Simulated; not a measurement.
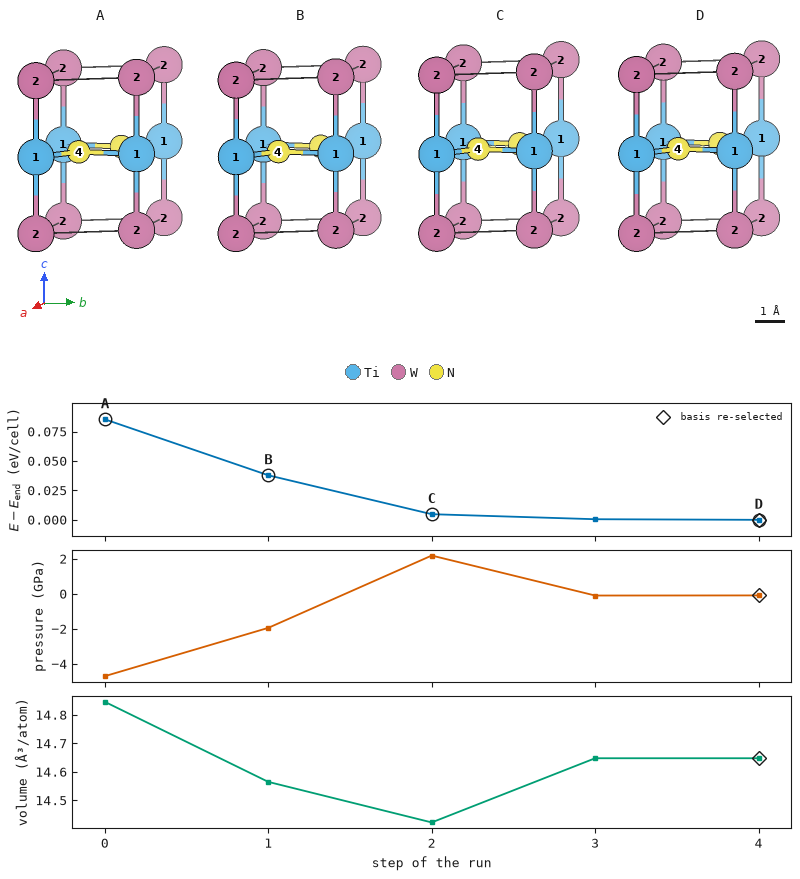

Frames of a relaxation of solid TiWN2 (a generated structure, set up in P6/mmm) (coarse preliminary run), marked on the history of the run. The picture is a ball-and-stick view of the cell of the calculation, seen slightly off an axis.

Computed with DFT PBE, scalar-relativistic, plane waves, PAW. Set-up: plane-wave cutoff 420 eV; k-point mesh 6 × 6 × 4; occupations gaussian; smearing width 0.1 eV; collinear spin; cell and atoms relaxed; force threshold 0.04 eV/Å; at most 70 steps.

### What happens along the run?

The atoms keep their places relative to the cell (all moves are under 0.005 Å). Cell: a = b 3.591 → 3.500 Å (−2.5 %), c 5.319 → 5.522 Å (+3.8 %). Volume −1.3 %. Near-neighbour distances that change, for instance: Ti–W 2.659 → 2.761 Å, N–Ti 2.073 → 2.021 Å. The space group stays P6/mmm (No. 191). The energy falls by 85.4 meV per cell of the calculation in 3 accepted moves (4 points after the start). All forces vanish by symmetry, so only the cell relaxes. Pressure: −4.69 GPa at the start and −0.09 GPa at the end. The SCF was repeated once at an unchanged geometry on a basis and grid sized afresh for the cell, which shifted the energy by 0.5 meV per cell of the calculation at most. The program noted that the starting moments weren't kept. From step 0 to 1: volume −1.9 %, energy −47.6 meV per cell of the calculation. From step 1 to 2: volume −1.0 %, energy −33.1 meV per cell of the calculation. From step 2 to 4: volume +1.6 %, energy −4.8 meV per cell of the calculation.

```csv
step,"E − E(0), meV/atom","pressure, GPa","volume, Å³/atom",note
0,0.00,-4.69,14.846,
1,-11.89,-1.94,14.565,
2,-20.16,2.19,14.423,
3,-21.23,-0.09,14.648,
4,-21.36,-0.09,14.648,"same geometry, new basis"
```

Run time: the PBE cell relaxation behind this (4 atoms in its input) took 24 s on one thread of Arm Neoverse V2, with a peak memory of 0.36 GiB. The command was `dft run input.yaml --threads 1 --pin off --max-ram 2560MiB --backend cpu --events-out ev --progress --plain --runs-dir out`. The host was shared with other jobs. The program was a development build.
